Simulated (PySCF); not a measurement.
**C2H8FPSi2: density, localisation and related maps**

```json
{"atom": "F", "x (Å)": "-2.2192", "y (Å)": "-1.1078", "z (Å)": "-1.7997"}
{"atom": "Si", "x (Å)": "-1.1761", "y (Å)": "-0.7604", "z (Å)": "-0.6090"}
{"atom": "P", "x (Å)": "-2.4479", "y (Å)": "0.0337", "z (Å)": "1.0593"}
{"atom": "C", "x (Å)": "-0.0593", "y (Å)": "0.5758", "z (Å)": "-1.3122"}
{"atom": "C", "x (Å)": "1.1100", "y (Å)": "0.9845", "z (Å)": "-0.8240"}
{"atom": "Si", "x (Å)": "1.9771", "y (Å)": "0.3204", "z (Å)": "0.7104"}
{"atom": "H", "x (Å)": "-0.5102", "y (Å)": "-2.0422", "z (Å)": "-0.3920"}
{"atom": "H", "x (Å)": "-1.4637", "y (Å)": "-0.0937", "z (Å)": "2.0237"}
{"atom": "H", "x (Å)": "-3.0057", "y (Å)": "-1.1961", "z (Å)": "1.3747"}
{"atom": "H", "x (Å)": "-0.4428", "y (Å)": "1.0473", "z (Å)": "-2.2130"}
{"atom": "H", "x (Å)": "1.6292", "y (Å)": "1.7760", "z (Å)": "-1.3559"}
{"atom": "H", "x (Å)": "2.4162", "y (Å)": "-1.0574", "z (Å)": "0.4742"}
{"atom": "H", "x (Å)": "1.0595", "y (Å)": "0.3437", "z (Å)": "1.8544"}
{"atom": "H", "x (Å)": "3.1322", "y (Å)": "1.1758", "z (Å)": "0.9868"}
```

Geometry: GFN2-xTB.

The calculation used PBE0/pcSseg-1, SCF density, gas phase, non-relativistic (PySCF 2.14.0).

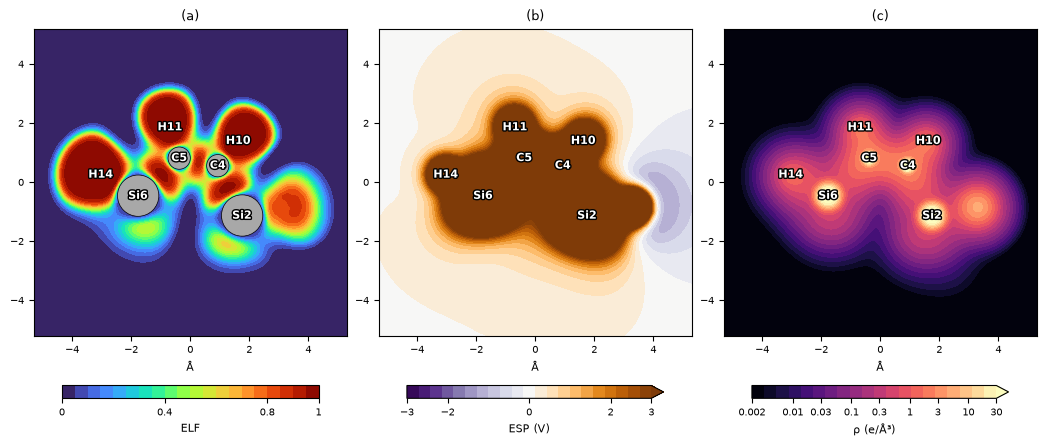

Figure 1. (a) electron localisation function; (b) molecular electrostatic potential; (c) electron density on the plane of atoms Si2, C4 and H10. Grey discs cover the atomic cores in the ELF map.

**Interpret the plot.**

- Atoms in the plane: Si, C and H.
- C–C (1.33 Å): ρ at the midpoint is about 2.3 e/Å³; the ELF peaks at about 0.90 between the atoms: a multiple bond.
- C–Si (1.88 Å): ρ is about 0.97 e/Å³ halfway; the ELF peaks at about 0.95 between the atoms, as expected for a shared electron pair.
- C–H (1.09 Å): the density is about 2 e/Å³ at the midpoint; the ELF climbs to about 1 towards the hydrogen, as it does in any bond to H; an ordinary covalent bond to hydrogen.
- Si–H (1.46 Å): ρ at the midpoint is about 0.81 e/Å³; the ELF climbs to about 1 towards the hydrogen.
- The ELF also peaks beside F1, away from the bonds: lone-pair regions.
- In this plane, outside the dense part of the molecule, the potential is most negative (−1.2 V) near F1, which lies off the plane.

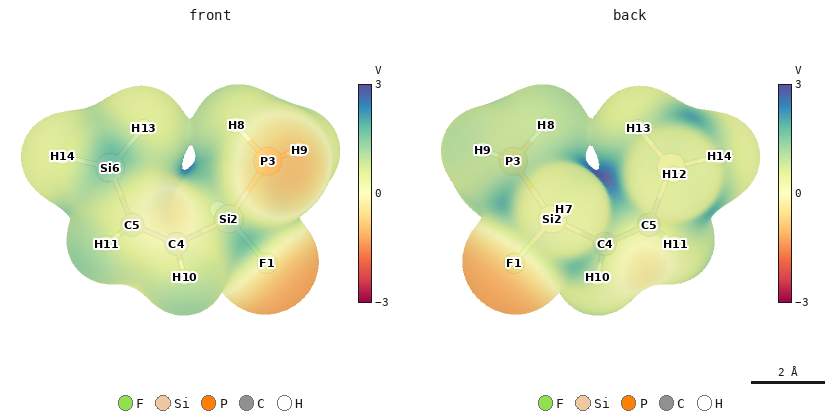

Figure 2. The electrostatic potential painted on the density surface at 0.004 e/bohr³, seen from the front and from behind; the colour scale runs from red (negative) to blue (positive).

**Describe the electrostatic potential map.**

The most negative region (about −1.2 V) lies over F1, the most positive (about +2.7 V) over Si2 and Si6.

**How polar is the molecule by this calculation?**

Its dipole moment is 2.07 D.

Time and hardware: the PBE0/pcSseg-1 NMR shielding run behind this (14 atoms in its input) took 44 s of wall time on one thread of Arm Neoverse N1, with a peak memory of 0.74 GiB. The host was shared with other jobs, which can slow a run.
